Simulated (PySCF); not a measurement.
# singlet O2F+: levels of theory compared

We compute a comparison of 6 runs (HF/STO-3G, HF/3-21G, B2PLYP/def2-TZVPPD, r2SCAN/def2-TZVPPD, revPBE/def2-TZVPPD, wB97M-V/def2-TZVPPD) of singlet O2F+. Input form: a Python script.

The calculation is run with PySCF 2.14.0.

5 further runs of the same task are left out: 1 that didn't finish, 4 set aside as unsound or not needed.

### 1 The system as given

O2F+ has 3 atoms, charge +1, and is taken as a singlet. SMILES of the parent species: `[O]OF`. The shape is that of a GFN2-xTB optimisation. That shape belongs to the parent species and isn't relaxed for this state.

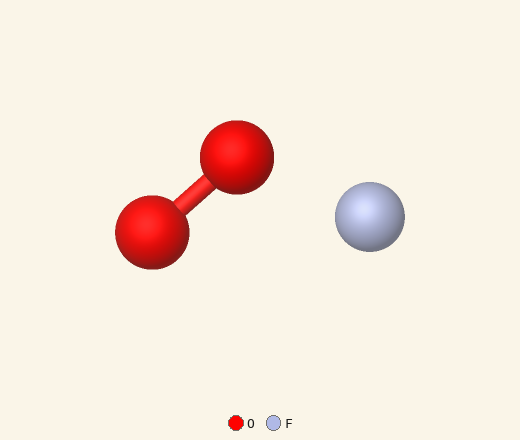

Viewed from a chosen angle; oxygen red, fluorine light blue.

### 2 The energy at HF/STO-3G (run 1)

The input, geometry.xyz:

```xyz
3
FO2
O      0.949760    -0.292600     0.491570
O      0.124690     0.486900     0.122000
F     -1.074440    -0.194290    -0.613560
```

The input, input.py:

```python
from pyscf import gto, scf

molecule = gto.Mole()
molecule.atom = 'geometry.xyz'
molecule.verbose = 3
molecule.max_memory = 1860
molecule.basis = 'sto-3g'
molecule.charge = 1
molecule.build()

myscf = scf.RHF(molecule)
myscf.conv_tol = 1e-10
myscf.kernel()
if not myscf.converged:
    myscf = myscf.newton().run(myscf.mo_coeff, myscf.mo_occ)

e_tot = myscf.e_tot
print('E(%s) = %.9f' % ('HF', e_tot))
```

Launch:

```console
OMP_NUM_THREADS=1 python input.py
```

What it wrote:

```text
converged SCF energy = -245.18237373433
E(HF) = -245.182373734
```

It took 0.3 s on 1 thread of AMD EPYC 9R45 (Zen 5), shared host; peak memory 0.1 GiB.

### 3 The energy at HF/3-21G (run 2)

The input, input.xyz:

```xyz
3

O      0.949760    -0.292600     0.491570
O      0.124690     0.486900     0.122000
F     -1.074440    -0.194290    -0.613560
```

The input, calc.py:

```python
from pyscf import gto

mol = gto.Mole()
mol.atom = 'input.xyz'
mol.max_memory = 1860
mol.basis = '3-21g'
mol.verbose = 3
mol.charge = 1
mol.build()

mf = mol.RHF()
mf.conv_tol = 1e-10
mf.kernel()
if not mf.converged:
    mf = mf.newton().run(mf.mo_coeff, mf.mo_occ)

e_final = mf.e_tot
print('E(%s) = %.9f' % ('HF', e_final))
```

Launch:

```console
OMP_NUM_THREADS=1 python calc.py
```

What it wrote:

```text
converged SCF energy = -247.034483008759
E(HF) = -247.034483009
```

It took 0.4 s on 1 thread of AMD EPYC 9R45 (Zen 5), shared host; peak memory 0.12 GiB.

Runs 3 to 5 aren't shown in full; the table further down has their settings and results.

### 4 The energy at wB97M-V/def2-TZVPPD (run 6)

The input, calc.py:

```python
from pyscf import gto, dft

mol = gto.Mole()
mol.atom = 'O 0.949760 -0.292600 0.491570; O 0.124690 0.486900 0.122000; F -1.074440 -0.194290 -0.613560'
mol.verbose = 4
mol.charge = 1
mol.basis = 'def2-tzvppd'
mol.max_memory = 1860
mol.build()

myscf = dft.RKS(mol, xc='wb97m-v')
myscf.conv_tol = 1e-10
myscf.grids.level = 5
myscf.nlcgrids.level = 1
myscf.kernel()
if not myscf.converged:
    myscf = myscf.newton().run(myscf.mo_coeff, myscf.mo_occ)

energy = myscf.e_tot
print('E = %.10f Eh' % energy)
```

Launch:

```console
OMP_NUM_THREADS=1 python calc.py
```

What it wrote:

```text
PySCF version 2.14.0

[INPUT] num. atoms = 3
[INPUT] num. electrons = 24
[INPUT] charge = 1
[INPUT] spin (= nelec alpha-beta = 2S) = 0
[INPUT] symmetry False subgroup None
[INPUT] Mole.unit = angstrom
[INPUT] Symbol           X                Y                Z      unit          X                Y                Z       unit  Magmom
[INPUT]  1 O      0.949760000000  -0.292600000000   0.491570000000 AA    1.794786284067  -0.552933864048   0.928932671052 Bohr   0.0
[INPUT]  2 O      0.124690000000   0.486900000000   0.122000000000 AA    0.235629950472   0.920107650051   0.230546587197 Bohr   0.0
[INPUT]  3 F     -1.074440000000  -0.194290000000  -0.613560000000 AA   -2.030397337278  -0.367154888742  -1.159460360988 Bohr   0.0

[... 80 lines left out ...]
converged SCF energy = -249.636910186883
E = -249.6369101869 Eh
```

Run time: 30 s. Hardware: 1 thread of AMD EPYC 9R45 (Zen 5), shared host; peak memory 0.7 GiB.

### 5 The series

```
run                level  frozen core orbitals  integration grid  energy (Eh)  HOMO energy (eV)  LUMO energy (eV)  HOMO–LUMO gap (eV)  wall time
  1            HF/STO-3G                     –                 –  -245.182374            -22.78             -8.25               14.53      0.3 s
  2             HF/3-21G                     –                 –  -247.034483            -25.23            -10.94               14.29      0.4 s
  3   B2PLYP/def2-TZVPPD                     3                 5  -249.565834            -22.40            -14.33                8.08      6.9 s
  4   r2SCAN/def2-TZVPPD                     –                 5  -249.612103            -19.37            -17.38                2.00        9 s
  5   revPBE/def2-TZVPPD                     –                 5  -249.683304            -18.75            -17.15                1.60      5.4 s
  6  wB97M-V/def2-TZVPPD                     –                 5  -249.636910            -23.13            -13.60                9.53       30 s
```

### 6 Results

```
            quantity          value
 run 6: total energy  -249.63691 Eh
  run 6: HOMO energy      -23.13 eV
  run 6: LUMO energy      -13.60 eV
run 6: HOMO–LUMO gap        9.53 eV
```

The HOMO–LUMO gap runs from 1.60 eV (revPBE/def2-TZVPPD) to 14.53 eV (HF/STO-3G). The two ends differ in method and basis. Totals of different functionals can't be ranked against each other. In run 1 the basis is minimal, so the values are rough. All runs together took 52 s, the longest 30 s.
